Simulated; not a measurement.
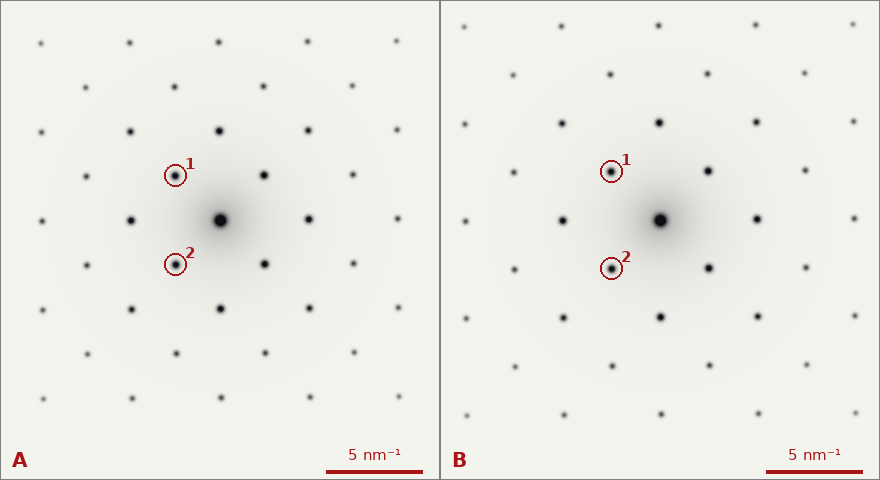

Kinematic electron diffraction patterns (200 kV, B = 0.5 Å², same scale) along [001] of the run's own cell, for the start and the end of one relaxation of CaBiO with DFT, PAW plane waves, pbe. k mesh 8×8×5. The start is a generated model structure, and the relaxation ends in the nearest stationary point of its symmetry, not necessarily the ground state. Spot 1 is -1 -1 0 and spot 2 is 1 -1 0 in both.

Start structure:

```
Bi O Ca
1.0
     3.92834    0.00000    0.00000
     0.00000    3.92834    0.00000
     0.00000    0.00000    7.44264
Bi O Ca
2 2 2
Direct
  0.00000 0.50000 0.17100
  0.50000 0.00000 0.82900
  0.00000 0.00000 0.00000
  0.50000 0.50000 0.00000
  0.00000 0.50000 0.65000
  0.50000 0.00000 0.35000
```

> Which pattern belongs to the start structure, and which to the relaxed one?

B is the start: its cell gives d(1) = 2.778 Å, d(2) = 2.778 Å and an angle of 90.0°. A is the relaxed structure, with d(1) = 3.037 Å (+9.3 %), d(2) = 3.037 Å (+9.3 %) and 90.0°.

> What did the relaxation do to the structure and the energy?

The volume changed by +22.5 % to 23.45 Å³ an atom; with the mean shift removed, the atoms moved by up to 1.98 Å relative to the cell; the space group stayed P4/nmm (No. 129); the free energy fell by 1400 meV an atom. Relaxed cell: a = 4.294 Å, b = 4.294 Å, c = 7.630 Å, α = 90.00°, β = 90.00°, γ = 90.00°.

The run behind this (6 atoms in its input) took 5 min (wall time) on 2 threads (processor not recorded). The command was `dft run input.yaml --threads 2 --pin off --max-ram 2560MiB --backend cpu --events-out ev --progress --plain --runs-dir out`. The program was a development build.
